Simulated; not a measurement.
# Glassy 75P₂O₅-12Na₂O-12BaO (mol %): density of states

Glassy 75P₂O₅-12Na₂O-12BaO (mol %). The cell has 141 atoms. It was melted and quenched with a classical force field, then relaxed with the functional used here. Computed with PBE (a plane-wave cutoff of 420 eV and the Γ point alone). The curves show what each element contributes.

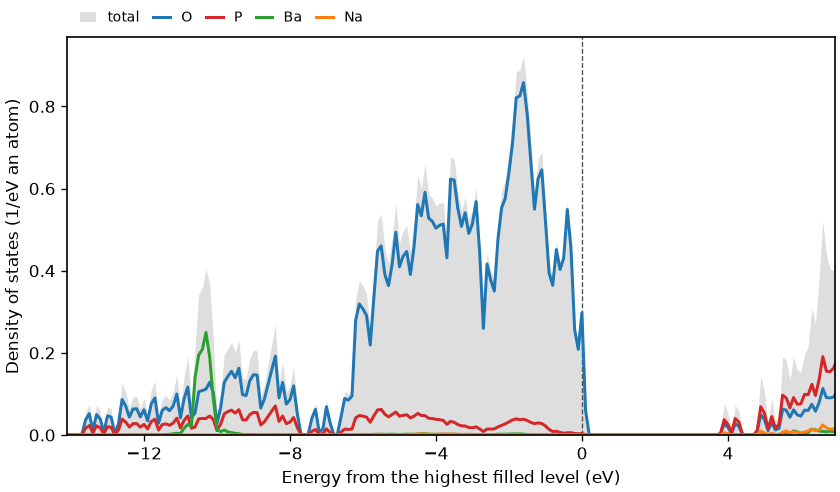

The gap between the highest filled and the lowest empty level is 3.9 eV. Only the Γ point was run; other k-points may narrow this a little. The uppermost 1.5 eV of filled states are almost all O p. Above the gap the curves fall short of the total, since atomic orbitals describe the empty states only in part. Gaps from PBE are as a rule too small. Another cell of the same composition would give somewhat different levels, above all at the edges of the gap, where single levels can stand apart from the rest.

The run (SCF and DOS, PBE, BaNa2P12O32, 141 atoms, k-mesh 1×1×1, cutoff 420 eV) took 57 s on 4 threads of Arm Neoverse V2, shared host.
